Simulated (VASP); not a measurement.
## How a change of volume changes Al

How do stress and energy of Al follow a change of volume?

Main program and level: VASP 6.6.1; r2SCAN; plane waves and PAW (Al), in the first sound run; inputs show where later runs differ.

## (1) The structure

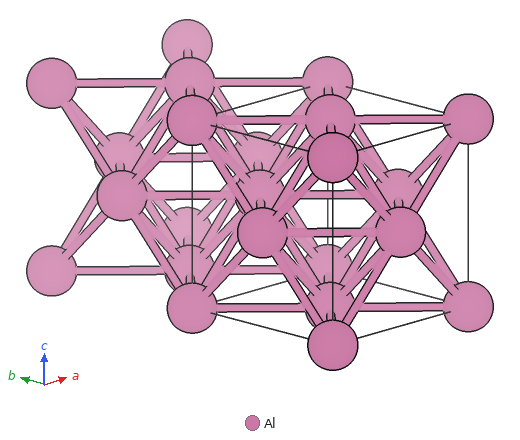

Start, viewed from a free direction; aluminium pink. 1×2×1 cells are drawn. This picture shows the conventional cell, with its axes. Some periodic images of atoms are drawn too.

## (2) Relax the crystal, r2SCAN

The series starts from the cell that this level prefers, so that zero strain is near zero stress.

This step took 2 runs in a row; the last is shown.

Level: r2SCAN; plane waves and PAW (Al).

File INCAR:

```
SYSTEM = Al
PREC = Accurate
ENCUT = 450
EDIFF = 1E-07
NELM = 120
ISMEAR = 1
SIGMA = 0.15
LREAL = .FALSE.
ALGO = Normal
METAGGA = R2SCAN
LASPH = .TRUE.
NBANDS = 7
LORBIT = 11
LWAVE = .FALSE.
LCHARG = .FALSE.
KPAR = 8
IBRION = 2
NSW = 40
ISIF = 3
EDIFFG = -0.005
POTIM = 0.4
```

File POSCAR:

```
Al
1.0
    0.0000000000      1.9938882956      1.9938882956
    1.9938882956      0.0000000000      1.9938882956
    1.9938882956      1.9938882956      0.0000000000
Al
1
Direct
    0.0000000000      0.0000000000      0.0000000000
```

File KPOINTS:

```
Automatic mesh
0
Gamma
25 25 25
0 0 0
```

The projector-augmented-wave data sets are Al (PBE family, release 64).

On the command line:

```sh
> mpirun -np 8 vasp_std
```

Output:

```text
[banner, memory and clock lines left out]
running    8 mpi-ranks, on    1 nodes
[...]
|                                                                             |
|           W    W    AA    RRRRR   N    N  II  N    N   GGGG   !!!           |
|           W    W   A  A   R    R  NN   N  II  NN   N  G    G  !!!           |
|           W    W  A    A  R    R  N N  N  II  N N  N  G       !!!           |
|           W WW W  AAAAAA  RRRRR   N  N N  II  N  N N  G  GGG   !            |
|           WW  WW  A    A  R   R   N   NN  II  N   NN  G    G                |
|           W    W  A    A  R    R  N    N  II  N    N   GGGG   !!!           |
|                                                                             |
|     For optimal performance we recommend to set                             |
|       NCORE = 2 up to number-of-cores-per-socket                            |
|     NCORE specifies how many cores store one orbital (NPAR=cpu/NCORE).      |
|     This setting can greatly improve the performance of VASP for DFT.       |
[...]
|     You enforced a specific xc type in the INCAR file but a different       |
|     [... a line on the potential file left out ...]
|     I HOPE YOU KNOW WHAT YOU ARE DOING!                                     |
|                                                                             |

 LDA part: xc-table for (None), standard interpolation
 POSCAR, INCAR and KPOINTS ok, starting setup
[...]
entering main loop
       N       E                     dE             d eps       ncg     rms          rms(c)
DAV:   1    -0.548222542479E+01   -0.54822E+01   -0.84095E+02  6496   0.211E+02
DAV:   2    -0.690578895921E+01   -0.14236E+01   -0.13696E+01  8617   0.213E+01
DAV:   3    -0.691435117254E+01   -0.85622E-02   -0.85566E-02  8736   0.185E+00
DAV:   4    -0.691436927701E+01   -0.18104E-04   -0.18105E-04  9667   0.739E-02
[...]
DAV:  11    -0.673865156801E+01   -0.14431E-06   -0.36502E-09  7322   0.504E-04    0.818E-04
DAV:  12    -0.673865226255E+01   -0.69454E-06   -0.11376E-09  4550   0.187E-04    0.341E-05
DAV:  13    -0.673865223708E+01    0.25471E-07   -0.12103E-10  3892   0.797E-05
   1 F= -.67386522E+01 E0= -.67385719E+01  d E =-.673865E+01
[...]
reached required accuracy - stopping structural energy minimisation
```

Elapsed: 29 s, on 8 MPI ranks of AMD EPYC 7R43, shared host; peak memory 0.9 GiB; 3.5 min of CPU time.

The logs omit lines about the potential files and the build; timing stands in the text.

Parts of OUTCAR (step 2):

```text
  Total        0.0035551      0.0035551      0.0035551     -0.0000000      0.0000000      0.0000000
  in kB        0.3592777      0.3592777      0.3592777     -0.0000000      0.0000000      0.0000000
  external PRESSURE =       0.3592777 kB  Pullay stress =       0.0000000 kB

 POSITION                                       TOTAL-FORCE (eV/Angst)
 -----------------------------------------------------------------------------------
      0.00000      0.00000      0.00000         0.000000     -0.000000     -0.000000
 -----------------------------------------------------------------------------------
    total drift:                               -0.000000      0.000000     -0.000000

  FREE ENERGIE OF THE ION-ELECTRON SYSTEM (eV)
  ---------------------------------------------------
  free  energy   TOTEN  =        -6.7386522371 eV

  energy  without entropy=       -6.7384113660  energy(sigma->0) =       -6.73857195

 reached required accuracy - stopping structural energy minimisation

[... 3 further parts left out ...]
[key lines of the parts left out:]
E-fermi :   8.4806
```

This run gave:

* energy(sigma→0) of the program: -6.7386 eV
* stress, compression positive: xx, yy, zz 0.04, 0.04, 0.04 GPa
* volume: 15.854 Å³
* ionic steps: 1

## (3) Relax at fixed volume, r2SCAN

One member in full: the volume is scaled by 0.94, and the cell is held.

Level: r2SCAN; plane waves and PAW (Al).

INCAR, as its differences from that of step 2:

```diff
@@ -15,7 +15,8 @@
 LCHARG = .FALSE.
-KPAR = 8
+KPAR = 2
 IBRION = 2
 NSW = 40
-ISIF = 3
-EDIFFG = -0.005
+ISIF = 2
+EDIFFG = -0.004
 POTIM = 0.4
+MAXMIX = 40
```

File POSCAR:

```
Al
1.0
    0.0000000000      1.9531852767      1.9531852767
    1.9531852767      0.0000000000      1.9531852767
    1.9531852767      1.9531852767      0.0000000000
Al
1
Direct
    0.0000000000      0.0000000000      0.0000000000
```

KPOINTS is that of step 2.

On the command line:

```sh
> mpirun -np 2 vasp_std
```

Output:

```text
[banner, memory and clock lines left out]
running    2 mpi-ranks, on    1 nodes
[...]
[... a notice as in an earlier step ...]

 LDA part: xc-table for (None), standard interpolation
 POSCAR, INCAR and KPOINTS ok, starting setup
[...]
entering main loop
       N       E                     dE             d eps       ncg     rms          rms(c)
DAV:   1    -0.542055456650E+01   -0.54206E+01   -0.84510E+02  6545   0.211E+02
DAV:   2    -0.687403408702E+01   -0.14535E+01   -0.13917E+01  8449   0.216E+01
DAV:   3    -0.688260602436E+01   -0.85719E-02   -0.85646E-02  8953   0.188E+00
DAV:   4    -0.688262474581E+01   -0.18721E-04   -0.18721E-04  9520   0.725E-02
[...]
DAV:  11    -0.672011409070E+01   -0.32284E-06   -0.78583E-09  6790   0.646E-04    0.293E-04
DAV:  12    -0.672011425527E+01   -0.16457E-06   -0.66136E-10  4466   0.147E-04    0.175E-04
DAV:  13    -0.672011424395E+01    0.11326E-07   -0.78747E-11  3780   0.655E-05
   1 F= -.67201142E+01 E0= -.67200706E+01  d E =-.672011E+01
[...]
reached required accuracy - stopping structural energy minimisation
```

Run time: 1.7 min. Hardware: 2 MPI ranks; peak memory 0.2 GiB; 3.2 min of CPU time.

Parts of OUTCAR (step 3):

```text
  Total        0.6134314      0.6134314      0.6134314      0.0000000      0.0000000      0.0000000
  in kB       65.9502226     65.9502226     65.9502226      0.0000000      0.0000000      0.0000000
  external PRESSURE =      65.9502226 kB  Pullay stress =       0.0000000 kB

 POSITION                                       TOTAL-FORCE (eV/Angst)
 -----------------------------------------------------------------------------------
      0.00000      0.00000      0.00000         0.000000      0.000000      0.000000
 -----------------------------------------------------------------------------------
    total drift:                               -0.000000     -0.000000      0.000000

  FREE ENERGIE OF THE ION-ELECTRON SYSTEM (eV)
  ---------------------------------------------------
  free  energy   TOTEN  =        -6.7201142439 eV

  energy  without entropy=       -6.7199832768  energy(sigma->0) =       -6.72007059

[... 2 parts as in an earlier step ...]

[... 2 further parts left out ...]
[key lines of the parts left out:]
E-fermi :   9.1490
```

This run gave:

* energy(sigma→0) of the program: -6.7201 eV
* stress, compression positive: xx, yy, zz 6.60, 6.60, 6.60 GPa
* ionic steps: 1

## (4) All members

The other members went through these steps as far as the tables show, with the same cutoff and, step by step, the same mesh; 9 runs are not shown. The session took 0.65 core hours (wall time by ranks) on a shared machine.

```csv
volume over the relaxed volume,volume (Å³/atom),pressure (GPa),energy above the unstrained row (meV/atom)
0.940,14.902,6.595,18.501
0.960,15.220,?,?
0.980,15.537,1.988,1.935
0.990,15.695,0.985,0.487
1,15.854,0.036,0.000
1.010,16.012,-0.863,0.422
1.020,16.171,-1.714,1.708
1.040,16.488,-3.289,6.688
1.060,16.805,-4.704,14.622
```

## (5) Stress from the known rows

Fitting a cubic to the 8 known rows (u: logarithm of the volume ratio) gives pressure = − 260.4 u³ + 204.3 u² − 92.37 u + 0.03598 in GPa; the residuals are 2.9e-4 GPa r.m.s.

For the withheld row, u = -0.04082, the fit gives 4.165 GPa.

## (6) The withheld row

The calculation gives 4.165 GPa, so the prediction is right to the last digit shown.

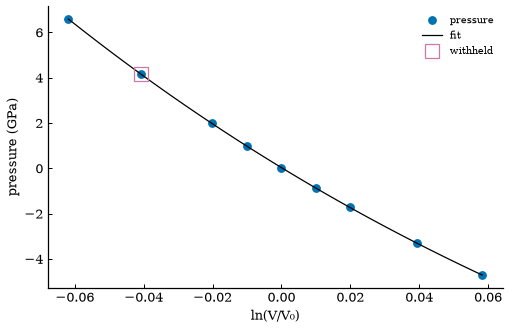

The rows, the fit and the withheld row.

A cubic of the pressure in ln(V/V₀) through all rows has the slope −B at V₀: B = 92 GPa, and its curvature gives B′ = 4.4.

## (7) What came out

| Property | Result |
| --- | --- |
| error of the predicted pressure | 0.000 GPa |
| bulk modulus | 92 GPa |

What this shows: These are static values: temperature and zero-point motion are left out. In a metal the slopes also depend on mesh and smearing, which were held through the series.

[Lines on the potential files, build, host, timing and source positions are cut from VASP's logs without a mark.]

[Logs are printed without paths, hosts, clocks, repeated set-up lines and the standing remarks that a program may print on its own settings, such as how far it seeks lower states.]

[Hosts, paths, dates, database ids (printed as entryN), source tags and the programs' standing remarks are cut or masked in the printed files.]

[In band tables of VASP the shares of atoms and orbitals are scaled to a sum of 1 inside the atoms' spheres.]
